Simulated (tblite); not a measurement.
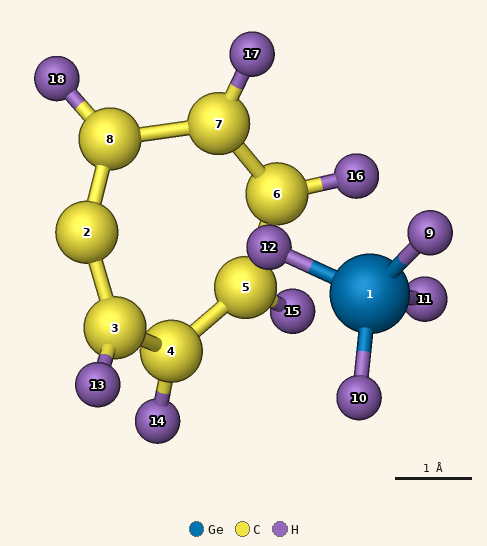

The input geometry (ball-and-stick view, seen at a tilt; atoms are numbered from 1 in the order of the input). Sticks mark near contacts. Bond lengths as drawn: C–C 1.32 to 1.45 Å, C–H 1.08 Å and Ge–H 1.48 to 1.49 Å.

**Relaxed scan of C7H10Ge**

C7H10Ge, computed with GFN2-xTB relaxed scan under a harmonic restraint, gas phase (tblite 0.8.0).

### Input
```
{"job": {"xc": "GFN2-xTB", "basis": "xTB", "coordinate": [["d", [11, 1], 1], ["d", [11, 5], -1]], "kind": "drive"}, "charge": 0, "multiplicity": 1}
Ge    -2.070240    -0.952583    -1.722472
C     -0.083380     1.143230     1.664705
C     -0.069795     1.829654     0.542658
C      1.182456     1.668101    -0.173761
C      1.694632     0.425543    -0.319486
C      1.168240    -0.819217     0.184023
C      0.531903    -1.043780     1.356683
C      0.337724     0.058556     2.279069
H     -2.926088    -2.164370    -1.802778
H     -2.685617     0.108233    -2.558111
H     -0.727982    -1.272375    -2.262572
H     -1.969628    -0.500622    -0.318854
H     -0.855141     2.472360     0.180792
H      1.665501     2.518322    -0.641120
H      2.562411     0.316185    -0.960508
H      1.406184    -1.681905    -0.428914
H      0.240358    -2.049428     1.634093
H      0.488751    -0.046736     3.340511
```

The first line tells a small driver script what to run in tblite; the rest is the geometry in Å.

Run on 1 CPU thread, shared host.

Launch command:
```bash
OMP_NUM_THREADS=1 python <driver script> task.json out
```

### What the program printed
```
point  coordinate     E/eV
  0      0.154     -594.99261
  1      0.310     -594.98863
  2      0.467     -594.98385
  3      0.623     -594.98593
  4      0.779     -594.98296
  5      0.936     -594.97803
  6      1.091     -594.97191
  7      1.249     -594.97589
```

### Results in brief

```tsv
quantity	value
outcome	converged
wall time	1.6 s
peak memory	0.19 GiB
```

Hardware used: one thread of Arm Neoverse V1. The machine was shared with other jobs.
